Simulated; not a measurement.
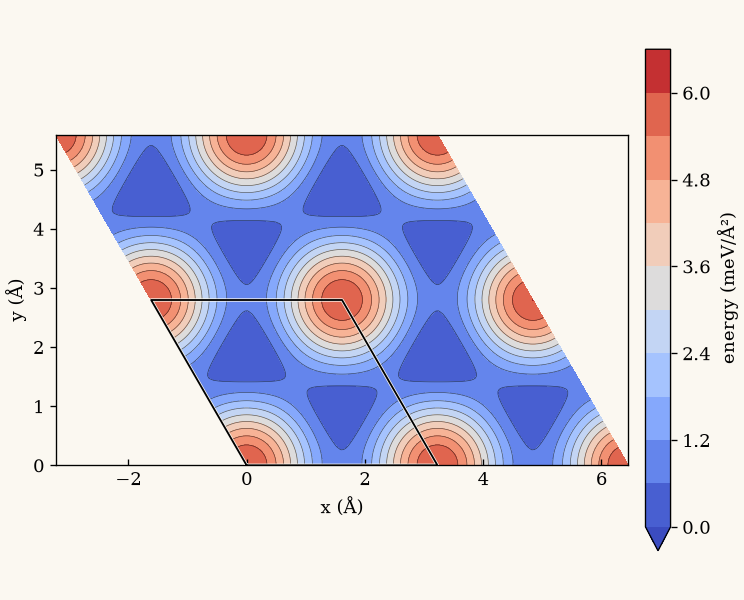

A bilayer with WSe₂ on WS₂ (1T type) (6 atoms in the cell). The upper layer of a bilayer is slid over the lower one; relaxed at each slide: nothing; the origin of the map has Se6 above S2; the distance between the facing planes is held at 3.48 Å. Places are given modulo a cell vector. The map is drawn in real space over the plane of the slide. The scan uses a 6 × 6 grid; 10 points were computed and 26 follow by symmetry. Energies are in meV/Å², from the lowest grid point. At a held distance the lowest stacking need not be the one that binds best once the distance relaxes. This map comes from DFT PBE+D3(BJ), scalar-relativistic, plane waves, PAW. Settings: cutoff 420 eV, k-mesh 12×12×1, gaussian smearing 0.1 eV, no spin polarisation.

In the figure: filled contours, the outline of one cell of the 2 × 2 shown. Between grid points the surface is interpolated.

The lowest grid point is at (2/6, 4/6) of the cell vectors. A higher local minimum lies near (4/6, 2/6) of the cell vectors (0.13 meV/Å² above the lowest at that grid point). The highest grid point, (0/6, 0/6) of the cell vectors, lies 6.00 meV/Å² above the lowest. On the interpolated surface the easiest way out of the lowest well to the well at (4/6, 2/6) of the cell vectors passes a barrier of about 0.67 meV/Å². Facing atoms of the upper layer at the lowest point: Se above S of a deeper plane, the W behind them above S; at the highest: Se above S, the W behind them above W.

The upper layer is now turned by 180 degrees about the normal; all else is set up alike.

> What will the new map look like?

The minimum (interpolated where it lies between grid points) moves from (2/6, 4/6) of the cell vectors to (4/6, 2/6) of the cell vectors. The span from the lowest to the highest grid point shrinks from 6.00 to 5.42 meV/Å². In the new map: facing atoms of the upper layer at the lowest point: Se above W of a deeper plane, the W behind them above S; at the highest: Se above S, the W behind them above S.

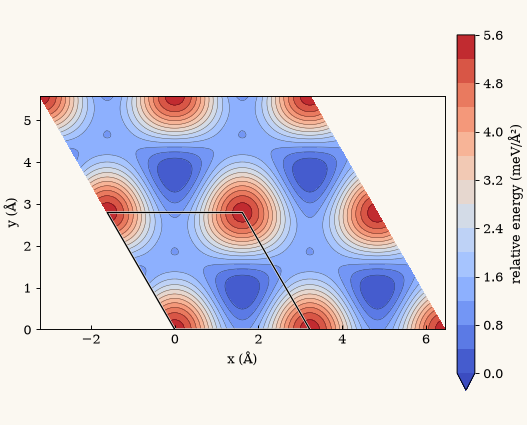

The map after the change, on a colour scale of its own. Drawn: filled contours, the outline of one cell of the 2 × 2 shown. Between grid points the surface is interpolated.

PAW datasets: the set soft_1.

Of two timed runs behind this (inputs of 6 atoms), the shorter took 9.2 min of wall time and the longer 16 min, on one thread of Arm Neoverse N1 or Arm Neoverse V1. Launch command: `dft run input.yaml --threads 1 --pin off --max-ram 3072MiB --backend cpu --events-out ev --progress --plain --runs-dir out`. The hosts were shared, so the times are rough. The program was a development build.
